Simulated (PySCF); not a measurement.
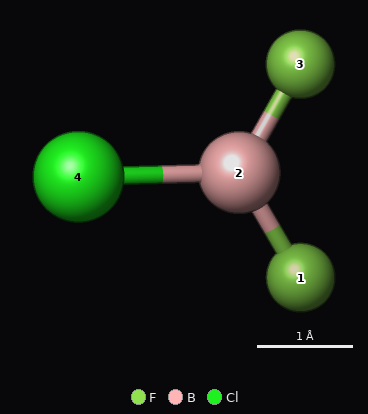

Figure 1. The structure (ball-and-stick view, seen at a tilt; atoms are numbered from 1 in the order of the input). Bond lengths as drawn: B–Cl 1.74 Å and B–F 1.31 Å.

## NMR shielding calculation, with input and output: BClF₂

The run: NMR shielding calculation of BClF₂ (Difluorochloroborane), SMILES FB(F)Cl. Method and program: GIAO PBE0/pcSseg-1 NMR shielding, non-relativistic, IEF-PCM methanol (PySCF 2.14.0).

The geometry comes from this level: PBE0-D3(BJ)/def2-SVP. It belongs to a series of runs on one base structure; here: solvent methanol. Figures and captions count atoms from 1; the log counts them from 0 in places.

### Input
```
{"job": {"kind": "nmr", "xc": "PBE0", "basis": "pcSseg-1", "solvent": "methanol", "pop": false}, "charge": 0, "multiplicity": 1}
F     -0.740906     1.131880     0.074872
B     -0.077116     0.002219     0.046701
F     -0.537051    -1.022294     0.722006
Cl     1.395066    -0.136471    -0.875855
```

The first line tells a small driver script what to run in PySCF; the rest is the geometry in Å.

Hardware: 1 CPU thread, shared host.

Run as:
```bash
OMP_NUM_THREADS=1 python <driver script> task.json out
```

### Output
```
coarse grid: 4888 points
cycle   1  E = -684.3998324043  dE =  4.640e-01  |g| = 5.988e-01  |ddm| = 1.749e+00
cycle   2  E = -684.3529168243  dE =  4.692e-02  |g| = 8.478e-01  |ddm| = 6.513e-01
cycle   3  E = -684.4589076186  dE = -1.060e-01  |g| = 3.403e-02  |ddm| = 3.617e-01
cycle   4  E = -684.4591201781  dE = -2.126e-04  |g| = 1.649e-02  |ddm| = 4.301e-02
cycle   5  E = -684.4591728015  dE = -5.262e-05  |g| = 1.422e-03  |ddm| = 1.361e-02
cycle   6  E = -684.4591731998  dE = -3.984e-07  |g| = 3.701e-04  |ddm| = 1.305e-03
final grid: 46168 points
cycle   7  E = -684.4904112179  dE = -4.484e-05  |g| = 2.848e-03  |ddm| = 1.070e-02
cycle   8  E = -684.4904113371  dE = -1.192e-07  |g| = 2.166e-03  |ddm| = 2.178e-03
cycle   9  E = -684.4904118433  dE = -5.063e-07  |g| = 6.816e-04  |ddm| = 1.139e-03
cycle  10  E = -684.4904119071  dE = -6.379e-08  |g| = 6.640e-05  |ddm| = 3.019e-04
cycle  11  E = -684.4904119078  dE = -7.535e-10  |g| = 1.972e-05  |ddm| = 7.188e-05
```

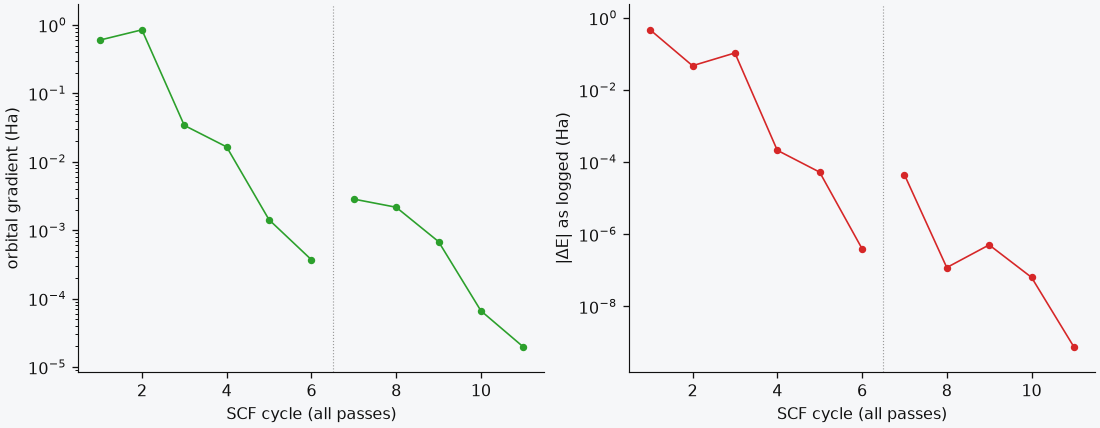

Figure 2. Convergence of the self-consistent field: orbital gradient and size of the energy change against the SCF cycle. The dotted line marks the change from a coarse to the final integration grid. The first 6 cycles use a coarse grid, the final grid takes over at cycle 7, and the field converges after 11 cycles in all.

```
converged SCF energy = -684.4904119078

GIAO shielding tensors (ppm)
atom      isotropic    diamagn.    paramagn.     s11        s22        s33       span
  0 F      246.566     467.386    -220.821     88.359    305.653    345.686    257.327
  1 B       78.670     193.553    -114.883     70.447     75.234     90.329     19.883
  2 F      246.464     467.372    -220.909     88.229    305.511    345.651    257.422
  3 Cl     872.317    1147.828    -275.511    692.766    902.911   1021.273    328.507
```

### Summary

| quantity | value |
| --- | --- |
| outcome | converged |
| total energy | −684.490412 hartree |
| HOMO | −9.89 eV |
| LUMO | −0.03 eV |
| dipole moment | 0.10 D |
| isotropic shielding, F | 246.5 to 246.6 ppm |
| isotropic shielding, B | 78.7 ppm |
| isotropic shielding, Cl | 872.3 ppm |
| wall time | 4.3 s |
| peak memory | 0.36 GiB |

Hardware: one thread of AMD EPYC. The machine was shared with other jobs.
